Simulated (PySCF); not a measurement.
## Electronic structure of C5H15OPSi2 in real space

```xyz
24

C    -2.4477   -0.8688    0.1585
P    -0.7588   -0.6043    0.8241
O    -0.7018   -0.7958    2.2800
C     0.3348   -1.6791   -0.2054
C     1.4055   -0.7223   -0.7271
Si    2.7778   -0.5082    0.5837
C     0.6846    0.5918   -1.0401
C    -0.0982    0.9921    0.2026
Si   -1.4063    2.3411   -0.0383
H    -2.5097   -0.6791   -0.9085
H    -2.7143   -1.9048    0.3673
H    -3.1330   -0.2177    0.6976
H     0.7413   -2.4878    0.4036
H    -0.2401   -2.1218   -1.0237
H     1.8422   -1.1201   -1.6508
H     3.5123    0.7202    0.2640
H     2.2398   -0.4424    1.9366
H     3.6566   -1.6745    0.4641
H    -0.0066    0.4376   -1.8763
H     1.3891    1.3724   -1.3352
H     0.5960    1.3206    0.9839
H    -0.7005    3.5919   -0.3245
H    -2.2266    2.4765    1.1630
H    -2.2481    2.0024   -1.1914
```

Geometry: GFN2-xTB.

These are results of PySCF 2.14.0, PBE0/pcSseg-1, SCF density, gas phase, non-relativistic, not measurements.

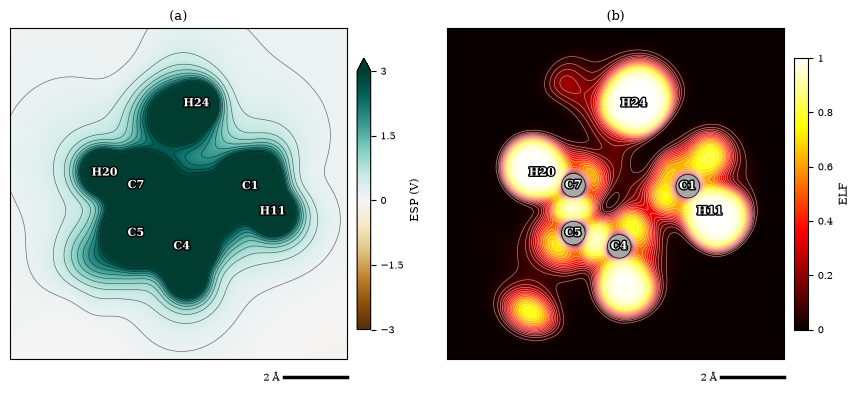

Figure 1. (a) molecular electrostatic potential; (b) electron localisation function on the plane of atoms C4, C5 and C7. Grey discs cover the atomic cores in the ELF map.

**Describe what can be read from this map.**

- The section cuts through C and H sites.
- C–C (1.53 Å): the ELF peaks at about 0.95 between the atoms (localised, covalent bonding).
- C–H (1.09 Å): the ELF climbs to about 1 towards the hydrogen, as it does in any bond to H: a covalent bond by its length.
- The potential has no marked negative region in this plane.

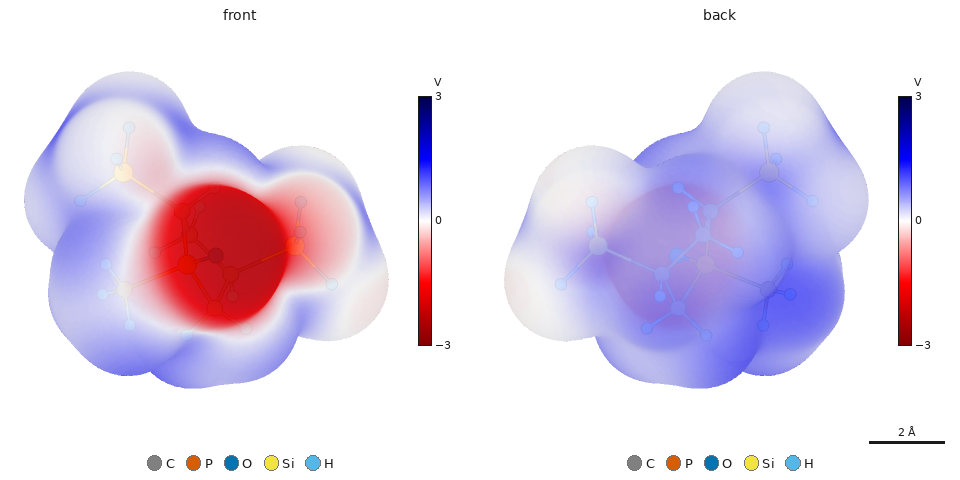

Figure 2. The molecular electrostatic potential painted on the density surface at 0.001 e/bohr³, seen from the front and from behind; red is negative and blue positive.

**Where is the surface potential most negative and most positive?**

The most negative region (about −2.2 V) lies over O3, the most positive (about +1.0 V) over H10, H14 and H19. O3 is a likely acceptor of a hydrogen bond.

**How polar is the molecule by this calculation?**

Its dipole moment is 4.03 D.

Time and hardware: the PBE0/pcSseg-1 NMR shielding run behind this (24 atoms in its input) took 4.6 min (wall time) on one thread (processor not recorded).
